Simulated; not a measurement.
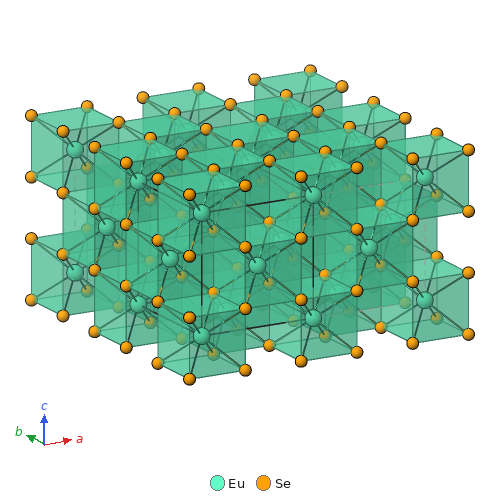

Polyhedra are drawn about Eu (bonds: Eu–Se below 3.3 Å); other atoms are plain spheres.

EuSe₂ (space group Fm-3m, No. 225). Coordinates: the geometry relaxed with DFT PBEsol, scalar-relativistic, plane waves, PAW; the starting structure was generated, so it need not be a known form of this composition.

What figure surrounds each Eu atom, and what does it share with the other drawn polyhedra?

Answer. Eu: EuSe8 cube, sharing edges with twelve neighbours.

How do these polyhedra hang together as a whole?

Answer. They form a three-dimensional framework of edge-sharing cubes.

How far apart are the centres of linked polyhedra?

Answer. Centre to centre across a shared edge: 4.85 Å.

Time and hardware: the PBEsol elastic-constant run behind this (3 atoms in its input) took 2.2 min on 4 threads (processor not recorded). The program was a development build.
